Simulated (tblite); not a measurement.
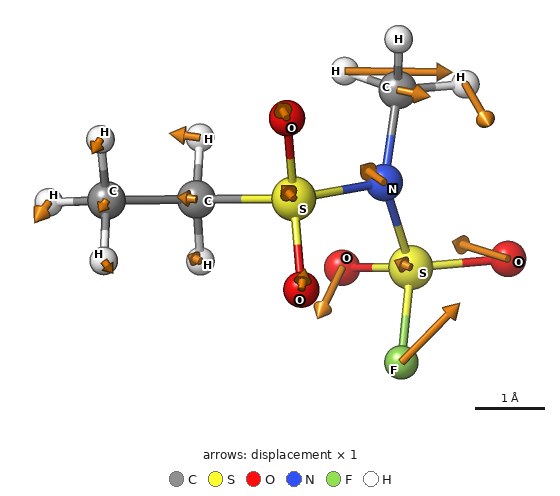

This is a relaxation of C$_{3}$H$_{8}$FNO$_{4}$S$_{2}$. The starting structure is drawn; orange arrows show the displacements, at their true length. The two geometries are superimposed by the best rigid fit.

A ball-and-stick model, seen at a tilt.

Computed with GFN2-xTB geometry optimisation, gas phase in tblite 0.8.0. 

Question: Describe the change and its energy.

Answer: The atom that moves furthest after the best rigid fit is an H atom (1.58 Å). By element the largest moves are H 1.58 Å, O 1.27 Å, F 1.25 Å, N 0.68 Å, C 0.54 Å, S 0.39 Å. Among the contacts that change: O–S 1.458 → 1.412 Å, N–S 1.664 → 1.622 Å, N–S 1.677 → 1.716 Å, F–S 1.574 → 1.612 Å. Bond angles that change, for instance: N–S–F 109.4° → 101.8°, S–N–S 117.3° → 111.9°, H–C–H 105.4° → 109.7°. Over 147 geometry steps the energy falls by 0.587 eV.

Run time: the GFN2-xTB geometry optimisation behind this (19 atoms in its input) took 1.4 s (wall time) on one thread of Arm Neoverse V1, with a peak memory of 0.18 GiB. The host was shared with other jobs.
